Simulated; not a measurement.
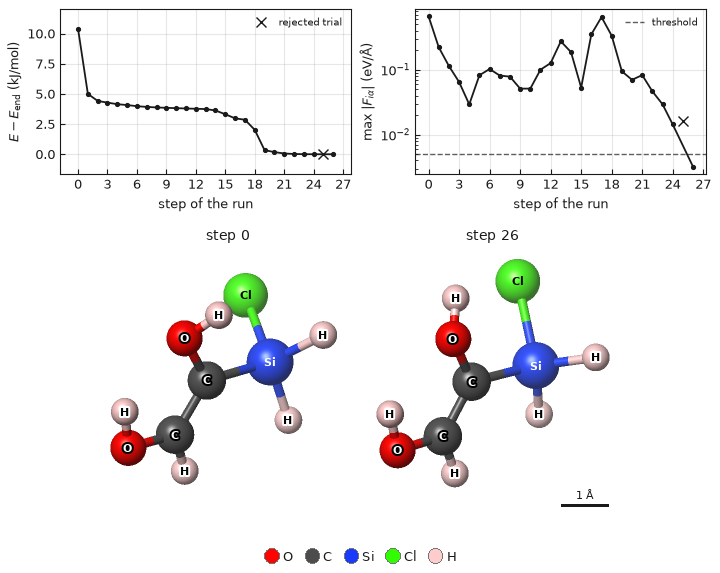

First and last geometry of a relaxation of C$_{2}$H$_{5}$ClO$_{2}$Si, with the history of the run. The picture is a ball-and-stick view, seen from a free direction.

The start comes from PBE-D4/def2-SVP.

The calculation used RKS PBE0-D4/def2-TZVP.

The input:
```yaml
crystal:
  periodic: [false, false, false]
  atoms:
    - {symbol: O, position_ang: [0.716049, -2.167769, -1.127628]}
    - {symbol: C, position_ang: [0.811459, -0.871819, -0.772999]}
    - {symbol: C, position_ang: [-0.105776, -0.258085, 0.030969]}
    - {symbol: O, position_ang: [-1.194747, -1.061180, 0.386708]}
    - {symbol: Si, position_ang: [0.014451, 1.535936, 0.487679]}
    - {symbol: Cl, position_ang: [-1.408535, 2.727958, -0.482410]}
    - {symbol: H, position_ang: [-0.099613, -2.497580, -0.684862]}
    - {symbol: H, position_ang: [1.682134, -0.350980, -1.198553]}
    - {symbol: H, position_ang: [-1.480940, -0.830759, 1.288998]}
    - {symbol: H, position_ang: [1.388534, 2.022250, 0.133886]}
    - {symbol: H, position_ang: [-0.257815, 1.695028, 1.958913]}
basis:
  gaussian: {orbitals: def2-TZVP}
hamiltonian: {xc: pbe0, dispersion: d4}
relax: {f_tol: 0.005, max_steps: 150}
```

Run as
```bash
dft run in.yaml --threads 4 --pin off --events-out ev --progress --plain --max-ram 10444MiB
```

**Did the run converge, and what did it change?**

It converged. After 25 accepted moves (26 points after the start) the energy has fallen by 10.4 kJ/mol. Largest force component: 0.67 eV/Å at the start, 0.0032 eV/Å at the end. The line search rejected the trial step at point 25 of the run, counted from 0. H9 moves most after the best rigid fit: 1.01 Å. Largest moves by element: H 1.01 Å, Cl 0.67 Å, O 0.17 Å, C 0.13 Å, Si 0.10 Å. Some distances before and after: C2–C3 1.365 → 1.339 Å, Si5–Cl6 2.094 → 2.071 Å, Si5–H10 1.500 → 1.480 Å, C2–H8 1.100 → 1.082 Å. Bond angles that change, for instance: C3–Si5–Cl6 113.1° → 107.0°, C3–Si5–H11 109.3° → 113.8°, C2–O1–H7 105.2° → 107.2°. Among other motions, groups turn about C3–O4 by about 75°, C3–Si5 by about 20°.

Run time: the PBE0-D4/def2-TZVP relaxation behind this (11 atoms in its input) took 2 min on 4 threads of Arm Neoverse V1. The host was shared with other jobs. The program was a development build.
